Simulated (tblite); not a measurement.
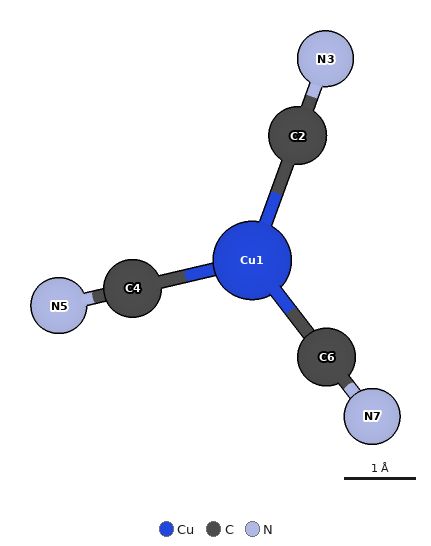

*The input geometry (ball-and-stick view, seen at a tilt; atoms are numbered from 1 in the order of the input). Sticks mark near contacts.*

Bond lengths as drawn: C–Cu 1.88 Å and C–N 1.15 Å.

## Run report: C3CuN3 (charge −1), frequency calculation

- system: C3CuN3, charge −1, multiplicity 2
- method: GFN2-xTB harmonic vibrations, gas phase (tblite 0.8.0)

Input file:
```
{"job": {"kind": "ir", "xc": "GFN2-xTB", "basis": "xTB"}, "charge": -1, "multiplicity": 2}
Cu     0.001141     0.003466    -0.019739
C      1.876954     0.015378    -0.014220
N      3.029968     0.023587    -0.008064
C     -0.948731     1.621220    -0.025792
N     -1.532415     2.615650    -0.024183
C     -0.921295    -1.629841    -0.012540
N     -1.487945    -2.634019    -0.005208
```

The first line tells a small driver script what to run in tblite; the rest is the geometry in Å.

Machine: 1 CPU thread, shared host.

Run as:
```bash
OMP_NUM_THREADS=1 python <driver script> task.json out
```

What the program printed:
```
mode    cm-1     km/mol
  1      70.5      2.14
  2      70.6      2.14
  3      86.0     14.96
  4     254.5      0.00
  5     254.8      0.00
  6     305.6      0.00
  7     360.8     16.28
  8     361.1     16.41
  9     363.5      0.20
 10     457.2     10.94
 11     457.7      0.71
 12     457.9      0.86
 13    2287.4    241.07
 14    2287.6    240.07
 15    2306.5      0.02
ZPE 62.096  H(298)-E 86.552  G(298)-E -23.118 kJ/mol  S 367.83 J/(mol K)
```

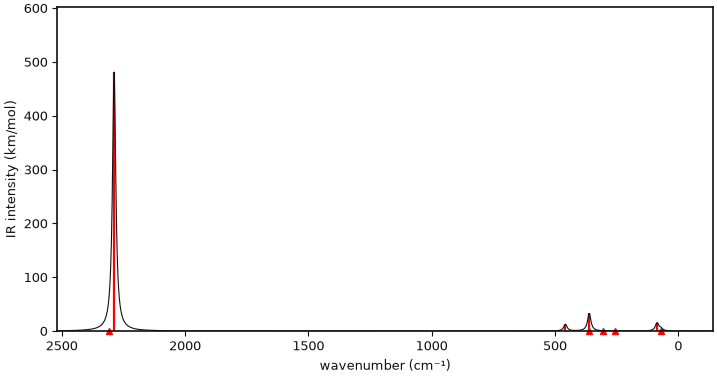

*Harmonic infrared spectrum, unscaled: sticks (degenerate modes added up, dark ones marked on the axis) with a Lorentzian envelope of 16 cm⁻¹ full width, scaled to the tallest stick.*

15 modes from 70 to 2306 cm⁻¹, none imaginary. The strongest line is at 2288 cm⁻¹ (481 km/mol). All modes, in cm⁻¹ (km/mol): 70 (2.1), 71 (2.1), 86 (15.0), 254 (0.0), 255 (0.0), 306 (0.0), 361 (16.3), 361 (16.4), 364 (0.2), 457 (10.9), 458 (0.7), 458 (0.9), 2287 (241), 2288 (240), 2306 (0.0).

Results in brief:

- outcome: converged
- total energy: −521.4944 eV
- zero-point energy: 14.8410 kcal/mol
- peak memory: 0.31 GiB

The GFN2-xTB harmonic vibrations run behind this (7 atoms in its input) took 0.15 s of wall time on one thread of Intel Xeon 6975P-C. The machine was shared with other jobs, which can slow a run.
